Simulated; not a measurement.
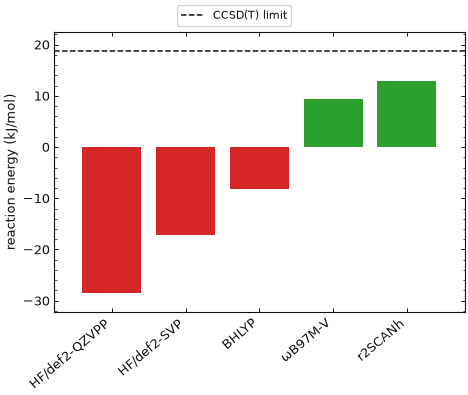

Electronic reaction energy of B₂SnSiH₈ (B[B]([SiH3])[SnH3]) + H₂O (O) → SnH₄O ([OH][SnH3]) + B₂SiH₆ (BB[SiH3]) (SMILES in brackets) at several levels (functionals in def2-TZVPP unless a basis is named), isolated molecules at PBE0-D4 triple-zeta geometries, minima by their frequencies, no zero-point or thermal terms. The line is frozen-core CCSD(T) at the basis limit (MP2 extrapolated from triple and quadruple zeta, plus CCSD(T) less MP2 in a smaller set). No dispersion term is added to BHLYP and r2SCANh. The distance of HF/def2-SVP to the limit includes basis error. Core potentials past Kr.

Q: Which level comes closest to the line (CCSD(T) limit), and which misses most?

A: Closest r2SCANh (12.9 kJ/mol), against 18.8 kJ/mol; farthest HF/def2-QZVPP (−28.5 kJ/mol).

Q: What do zero-point energy and temperature add?

A: Zero-point change −3.1 kJ/mol; at 298.15 K and 1 bar the CCSD(T) limit plus thermal terms gives an enthalpy of reaction of 12.0 and a free energy of 8.1 kJ/mol (harmonic PBE0-D4 modes, ideal gas).

Note: outer-core shells are correlated without core-valence functions, which makes the correlated values less sure; spin-orbit coupling is left out, and with Sn it can shift these values.
